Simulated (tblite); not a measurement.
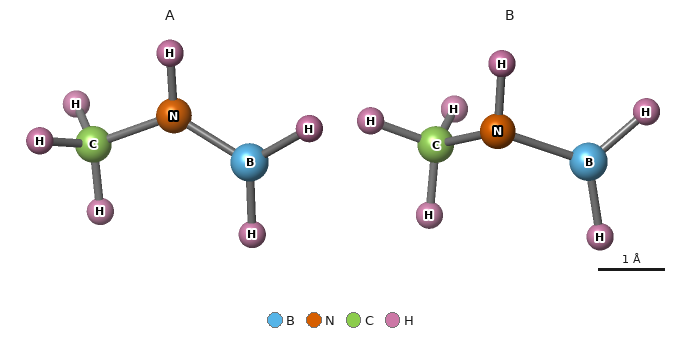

Two geometries of CH6BN, drawn at one scale. One is the start of a relaxation, the other its converged end. The picture is a ball-and-stick view, seen at a tilt.

Theory: GFN2-xTB geometry optimisation, gas phase in tblite 0.8.0. 

Which geometry has the lower energy?

Answer. Structure A is the relaxed one. The largest move after the best rigid fit is that of an H atom, 0.71 Å. Largest moves by element: H 0.71 Å, N 0.62 Å, B 0.08 Å, C 0.05 Å. Near-neighbour distances that change, for instance: B–N 1.533 → 1.376 Å, H–N 1.054 → 1.011 Å, B–H 1.193 → 1.172 Å, C–H 1.114 → 1.094 Å. Among the angles between lasting bonds that change: B–N–C 110.5° → 127.7°, B–N–H 106.9° → 120.6°, C–N–H 107.2° → 111.7°. After 51 geometry steps the energy has fallen by 22.9 kcal/mol. The run took 0.09 s on 1 thread of Arm Neoverse V2 (shared host).
